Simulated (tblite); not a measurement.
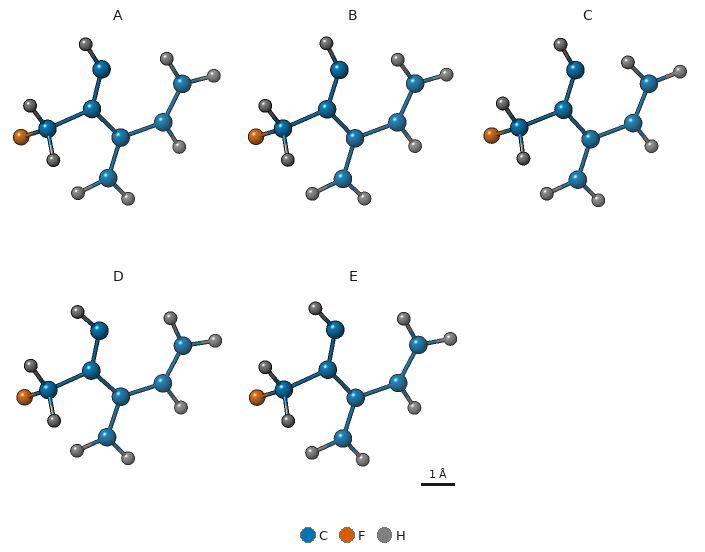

5 geometries from one relaxation of C₇H₈F (multiplicity 2), in shuffled order. The picture is a ball-and-stick view, seen at a tilt.

All numbers below come from tblite 0.8.0, GFN2-xTB geometry optimisation, gas phase. 

Question: Put them in the order of the run, from the start to the converged end.

Answer: D, E, A, B, C. They are steps 0, 7, 11, 18, 44, at +0.408 eV, +0.149 eV, +0.091 eV, +0.030 eV relative to the last. The largest move after the best rigid fit is that of an H atom, 0.46 Å. By element the largest moves are H 0.46 Å, C 0.22 Å, F 0.13 Å. Some distances before and after: C–H 1.130 → 1.094 Å, C–H 1.109 → 1.084 Å, C–C 1.502 → 1.527 Å, C–H 1.084 → 1.107 Å. Bond angles that change, for instance: C–C–H 126.1° → 116.0°, C–C–H 124.0° → 133.7°, C–C–C 126.9° → 118.2°. Over 44 geometry steps the energy falls by 0.408 eV. Cost: 0.25 s on 1 thread of Arm Neoverse V1, with other jobs on the host.
